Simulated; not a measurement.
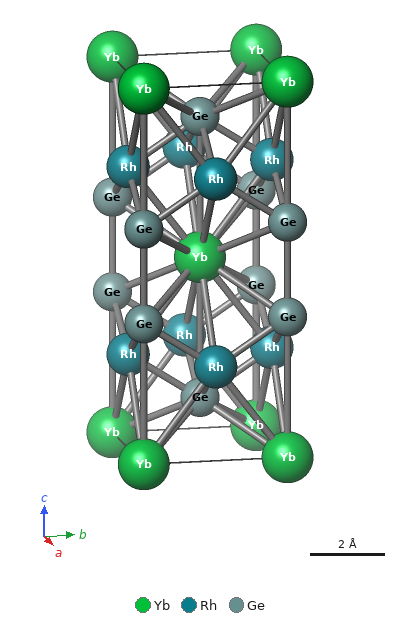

*The input geometry (ball-and-stick view of the cell 2 times as large as that of the calculation, set on its symmetry axes, seen slightly off an axis). An atom can appear more than once, as a periodic image.*

## Single-point calculation of YbGe2Rh2

The run: single-point calculation of YbGe2Rh2 (5 atoms in the cell). Method and program: DFT PBE, scalar-relativistic, plane waves, PAW, no spin polarisation.

The structure was built on a prototype by a generator; it need not be a known phase. Figures and captions count atoms from 1; the log counts them from 0 in places.

## What the program printed
```
basis.fft_grid_basis auto: the FFT boxes are laid along the combinations [[1, 0, 1], [0, 1, 1], [0, 0, 1]] of the cell's own vectors, 4.001, 4.001 and 5.954 Å long. The dense box has 27×27×40 points. Along the cell's own vectors, as sized, it would have 40×40×40, 2.19 times as many. Of the 16 symmetry operations that the crystal satisfies within crystal.symmetry.tolerance (time reversal apart; of a slab, those that keep its plane) the dense box along the cell's own vectors carries 16, and the one as laid loses 12 of those. basis.fft_grid_basis: typed keeps the cell's own vectors: state it where this run's energies or levels are differenced outside the engine with another run's, or held beside a run that keeps those vectors.
Engine: dft, aarch64-unknown-linux-gnu
Pseudopotentials: kind: paw
Pseudopotential: Yb, paw, valence charge 24, recommended cutoff 420 eV (normal), Yb.paw
Pseudopotential: Rh, paw, valence charge 17, recommended cutoff 420 eV (normal), Rh.paw
Pseudopotential: Ge, paw, valence charge 14, recommended cutoff 420 eV (normal), Ge.paw
Functional definition: PBE
  parameter kappa = 0.804
  parameter beta = 0.06672455060314922
  exchange = pbe_x(kappa = kappa, mu = beta*pi^2/3)
  correlation = pbe_c(beta = beta)
Crystal: 5 atoms, lattice volume = 83.866 Å³
Basis set: ecut = 420 eV, 1637 PW (Γ), FFT grids on a1+a3, a2+a3, a3, exchange–correlation on 54×54×80 points (8 copies of the dense FFT grid, shifted against one another)
Bands: 52, of which v1, the nominal top of the filled ones, is band 43 counted from 1 (42 counted from 0)
Symmetry: 16 space group operations
Space group: I4/mmm (ITA 139), of the structure as read, at distance tolerance 4.4e-5 Å
k-points: 30 of 216
Non-local potential: Yb, projectors of the file, l = 0: 3, l = 1: 2, l = 2: 2, l = 3: 3
Non-local potential: Rh, projectors of the file, l = 0: 3, l = 1: 2, l = 2: 2, l = 3: 1
Non-local potential: Ge, projectors of the file, l = 0: 2, l = 1: 2, l = 2: 3, l = 3: 1
PAW form: soft (Blöchl's): semilocal exchange-correlation on the pseudo side does not see the compensation charge
PAW one-centre angular grid: Yb, 590 points (default); XC on 64 Gauss nodes
PAW one-centre angular grid: Rh, 590 points (default); XC on 64 Gauss nodes
PAW one-centre angular grid: Ge, 590 points (default); XC on 64 Gauss nodes
Initial density: superposition of atomic densities (neutral atoms: chi_scale 0, normalization atom), corrected by the library's trained network
Initial wavefunctions: pseudopotential atomic-orbital guess
Functional: x = pbe(κ = 0.804, μ = 0.2195149727645171), c = pbe(β = 0.06672455060314922)
SCF iter   1: F=—  HF=-35194.579766 eV  |F-HF|=—  |Δ(HF+E_count)|=         —  Δρ=9.97e-3  dr2=1.01e-1  ethr=1.77e-3  ⟨swp⟩=6.2  Hψ=6047  notcnv=0  defer=3
preconditioner: auto → Kerker (q_TF=auto, 2.740 Å⁻¹)  [metal: Δε(μ)=0.060 eV  Ē_g=14.830 eV  σ=0.100 eV  W_gap=0.32  n_scr=32 (ndim 8)  ℏωp=33.4 eV  f_vac=0.000  D(μ)=2.31/eV (n_scr^D=14)]
SCF iter   2: F=—  HF=-35194.572865 eV  |F-HF|=—  |Δ(HF+E_count)|=   6.90e-3  Δρ=4.19e-3  dr2=2.37e-2  ethr=1.17e-4  ⟨swp⟩=1.9  Hψ=2297  notcnv=0  defer=6
SCF iter   3: F=—  HF=-35194.570327 eV  |F-HF|=—  |Δ(HF+E_count)|=   2.54e-3  Δρ=1.01e-3  dr2=2.79e-3  ethr=2.75e-5  ⟨swp⟩=1.5  Hψ=1710  notcnv=0  defer=6
SCF iter   4: F=—  HF=-35194.570150 eV  |F-HF|=—  |Δ(HF+E_count)|=   1.77e-4  Δρ=3.33e-4  dr2=2.55e-4  ethr=3.24e-6  ⟨swp⟩=2.0  Hψ=2268  notcnv=0  defer=6
SCF iter   5: F=—  HF=-35194.570136 eV  |F-HF|=—  |Δ(HF+E_count)|=   1.42e-5  Δρ=1.71e-4  dr2=5.77e-5  ethr=2.97e-7  ⟨swp⟩=2.0  Hψ=2537  notcnv=0  defer=6
SCF iter   6: F=—  HF=-35194.570153 eV  |F-HF|=—  |Δ(HF+E_count)|=   1.72e-5  Δρ=6.46e-5  dr2=7.13e-6  ethr=6.71e-8  ⟨swp⟩=2.0  Hψ=2700  notcnv=0  defer=6
SCF iter   7: F=—  HF=-35194.570152 eV  |F-HF|=—  |Δ(HF+E_count)|=   1.05e-6  Δρ=3.79e-5  dr2=1.20e-6  ethr=8.29e-9  ⟨swp⟩=2.0  Hψ=2725  notcnv=0  defer=6
SCF iter   8: F=—  HF=-35194.570152 eV  |F-HF|=—  |Δ(HF+E_count)|=   2.63e-7  Δρ=1.40e-5  dr2=1.65e-7  ethr=1.40e-9  ⟨swp⟩=2.0  Hψ=2707  notcnv=0  defer=6
SCF iter   9: F=-35194.570152 eV  HF=-35194.570152 eV  |F-HF|=1.87e-8  |Δ(HF+E_count)|=   5.36e-8  Δρ=5.96e-6  dr2=3.07e-8  ethr=1.16e-10  ⟨swp⟩=10.5  Hψ=7892  notcnv=0
SCF 1 converged in 9 iterations: F = -35194.570152 eV  dr2 = 3.07e-8
  greatest PAW one-centre occupation: 1.000 electrons in one spin orbital (limit 2), on the Rh atom at site 2 (counted from 0), in its partial waves of l = 0
SCF converged after 9 iterations
Free energy (F): -35194.570152 eV
Harris-Foulkes:  -35194.570152 eV  (|F-HF|=1.87e-8)
Internal energy: -35194.556829 eV  (E = F + TS)
E sigma→0 (E₀):  -35194.563490 eV
Entropy (-TS):   -0.013323 eV (-2.665 meV/atom)
Fermi energy:    17.170407 eV
--- Per-component energies (eV) ---
  E_band       = -250.677782
  E_kinetic    = 1742.378658
  E_local      = -13111.032019  (includes V_loc(G=0)·N_el)
  E_nonlocal   = 2092.258624
  E_hartree    = 5487.754359
  E_xc         = -766.366914
  E_vxc        = -900.720997  (∫ρ·V_xc dr)
  E_paw        = -18566.348181  (= ΣΔE_a)
  E_vpaw       = -1049.081555  (= ΣTr[D̂ρ^β])
  E_aug_tail   = 0.002406  (compensation charges beyond the density's cutoff)
  E_ewald      = -12073.203762
  E_smearing   = -0.013323  (= −TS)
  E_closure    = -0.000000  (closes the sum)
  Σ components = -35194.570152   (vs F -35194.570152, Δ=0.00e0)
--- Forces (eV/Å), atoms counted from 1 ---
  atom   1  Yb    -0.00000000     0.00000000    -0.00000000
  atom   2  Rh    -0.00000000     0.00000000     0.00000000
  atom   3  Rh     0.00000000     0.00000000     0.00000000
  atom   4  Ge     0.00000000     0.00000000     1.27236936
  atom   5  Ge    -0.00000000     0.00000000    -1.27236936
  max |Σ_I F_I| component: 2.26e-17 eV/Å
--- Stress (GPa, compression-positive) ---
       14.017696       0.000000      -0.000000
        0.000000      14.017696      -0.000000
        0.000000       0.000000       7.898355
  P = ⅓ Tr σ = 11.9779 GPa (119.779 kbar)
--- Band table (eV; the first three rows and the last of 30) ---
  k-point 0: bands = ["-61.4824", "-61.4413", "-34.1836", "-29.5573", "-29.5573", "-29.3683", "-29.3359", "-29.3359", "-29.3165", "-7.3507", "-7.3250", "-7.3250", "-7.2657", "-7.2628", "-7.2626", "-7.2626", "-7.2509", "-7.2363", "-7.2271", "-6.5299", "-6.5299", "-6.4575", "5.6337", "8.4116", "10.8528", "12.4253", "12.4253", "12.5133", "13.4092", "14.7507", "14.7507", "15.1432", "15.5443", "16.1574", "16.7543", "16.7543", "16.8026", "16.8026", "16.8216", "16.8738", "16.8897", "16.8897", "16.9012", "17.3833", "17.6065", "20.1746", "20.1746", "20.2432", "21.5057", "22.6106", "23.9567", "24.0810"]
  k-point 1: bands = ["-61.4773", "-61.4464", "-34.1826", "-29.5648", "-29.4971", "-29.3994", "-29.3614", "-29.3305", "-29.3225", "-7.3504", "-7.3286", "-7.3205", "-7.2668", "-7.2658", "-7.2630", "-7.2624", "-7.2595", "-7.2391", "-7.2216", "-6.5538", "-6.5477", "-6.4541", "6.0904", "8.5225", "11.3524", "11.8678", "12.7525", "12.9423", "13.2725", "13.9968", "15.0452", "15.0670", "15.3675", "15.5396", "15.6774", "16.4862", "16.7805", "16.8041", "16.8545", "16.8749", "16.8809", "16.9076", "16.9258", "17.2233", "18.0464", "18.2769", "21.0125", "21.3314", "22.3741", "22.4598", "23.8572", "24.0315"]
  k-point 2: bands = ["-61.4668", "-61.4565", "-34.1807", "-29.5798", "-29.5251", "-29.3754", "-29.3477", "-29.3348", "-29.3193", "-7.3499", "-7.3362", "-7.3293", "-7.2728", "-7.2692", "-7.2627", "-7.2585", "-7.2580", "-7.2500", "-7.2157", "-6.5927", "-6.5839", "-6.4391", "6.9250", "8.7301", "11.2460", "12.3500", "12.6116", "13.4558", "13.4727", "13.7961", "14.2439", "14.5233", "15.0986", "15.5177", "15.5213", "15.5950", "16.5375", "16.8176", "16.8177", "16.8556", "16.8692", "16.8771", "16.8791", "16.8875", "18.0129", "18.2247", "21.1351", "21.3693", "22.1251", "22.8512", "23.0910", "23.1475"]
  k-point 29: bands = ["-61.4824", "-61.4413", "-34.1838", "-29.5573", "-29.5573", "-29.3679", "-29.3359", "-29.3359", "-29.3164", "-7.3501", "-7.3230", "-7.3230", "-7.2727", "-7.2652", "-7.2652", "-7.2559", "-7.2443", "-7.2429", "-7.2247", "-6.5283", "-6.5283", "-6.4714", "6.6462", "6.9987", "10.9492", "12.4469", "12.4469", "12.5222", "13.0481", "14.4455", "14.4455", "14.5791", "16.1566", "16.5647", "16.5647", "16.7868", "16.8324", "16.8349", "16.8349", "16.8703", "17.3005", "17.3005", "17.3832", "17.4691", "19.0932", "20.2616", "21.1616", "21.3014", "21.4321", "21.4321", "23.2944", "23.7393"]
```

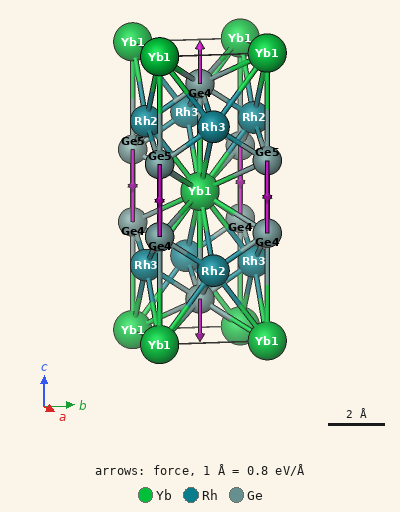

*Forces on the atoms as pink arrows (ball-and-stick view of the cell 2 times as large as that of the calculation, set on its symmetry axes, seen slightly off an axis; atoms are numbered from 1 in the order of the input).*

The largest act on Ge4, Ge5 (1.27 eV/Å). The geometry is not a stationary point of this energy.

This output came from the following input.

## The input
```yaml
crystal:
  lattice:
    - [-2.00050801, 2.00050801, 5.23895415]
    - [2.00050801, -2.00050801, 5.23895415]
    - [2.00050801, 2.00050801, -5.23895415]
  atoms:
    - { symbol: Yb, position: [0.0, 0.0, 0.0] }
    - { symbol: Rh, position: [0.75, 0.25, 0.5] }
    - { symbol: Rh, position: [0.25, 0.75, 0.5] }
    - { symbol: Ge, position: [0.374, 0.374, 0.0] }
    - { symbol: Ge, position: [0.626, 0.626, 0.0] }
basis:
  ecutwfc: 420
kpoints:
  mp_grid: { grid: [6, 6, 6] }
hamiltonian:
  xc: pbe
scf:
  occupations: { method: gaussian, width: 0.1 }
output:
  forces: true
  stress: true
  eigenvalues: true
```

Command:
```bash
dft run input.yaml --threads 8 --pin off --max-ram 14336MiB --backend cpu --events-out ev --progress --plain --runs-dir out
```

## Results in brief

```csv
quantity,value
outcome,converged
space group (tolerance 0.01 Å),I4/mmm (139)
electrons treated,86
free energy,−35194.5702 eV
Fermi energy,17.170 eV
gap on the k-point mesh,none (metallic)
pressure,11.98 GPa
largest force (length of the vector),1.272 eV/Å
hardware,"8 threads of Arm Neoverse V1, 24 GiB of memory available, shared host"
wall time,1.4 s (CPU time 9.4 s)
peak memory,0.58 GiB
```

## Remarks

The cell is under a pressure of 12.0 GPa at this level, so it is not at its equilibrium volume.
